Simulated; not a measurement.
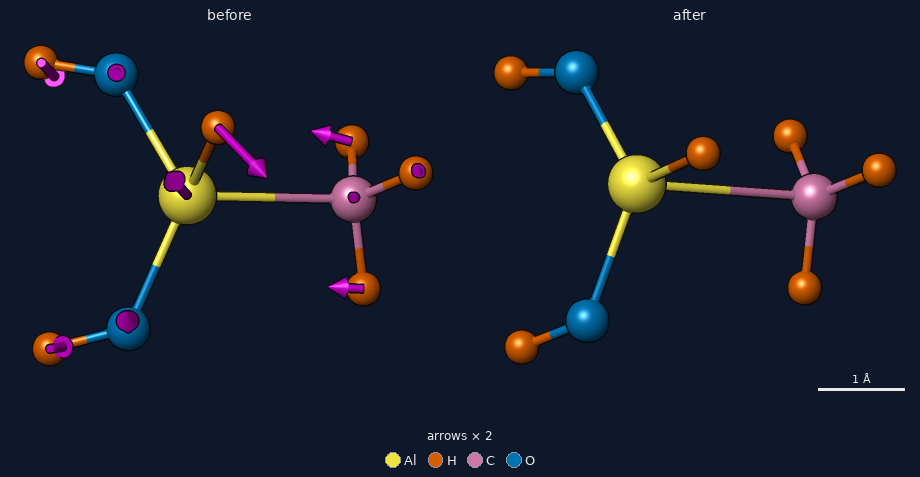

The structure of CH$_{6}$AlO$_{2}$ (multiplicity 2) before (left) and after (right) a relaxation, at one scale. The purple arrows give the displacements, 2 times their true length.

A ball-and-stick model, seen face on.

The run was meant to prepare an end point of a later path (reaction) calculation, from a guessed geometry; whether the relaxed structure still is that end point isn't judged here.

The calculation used UKS PBE0-D4/def2-SVP. Set-up: collinear spin; force threshold 0.03 eV/Å; at most 50 steps.

**Describe what moved and what it gained.**

The energy falls by 9.14 kcal/mol in 9 accepted moves (12 points after the start). The largest force component goes from 1.3 to 0.019 eV/Å. The line search rejected the trial steps at points 4, 7, 10 of the run, counted from 0. The largest move after the best rigid fit is that of an H atom, 0.52 Å. Largest moves by element: H 0.52 Å, Al 0.32 Å, O 0.24 Å, C 0.06 Å. Some distances before and after: Al–C 2.052 → 2.292 Å, Al–H 1.580 → 1.599 Å, C–H 1.099 → 1.095 Å. Among the angles between lasting bonds that change: H–Al–O 85.4° → 116.5°, Al–C–H 102.5° → 91.1°, H–Al–O 127.4° → 116.5°. Cost: 21 s on 4 threads of Arm Neoverse V1, on a shared host, peak memory 0.24 GiB.
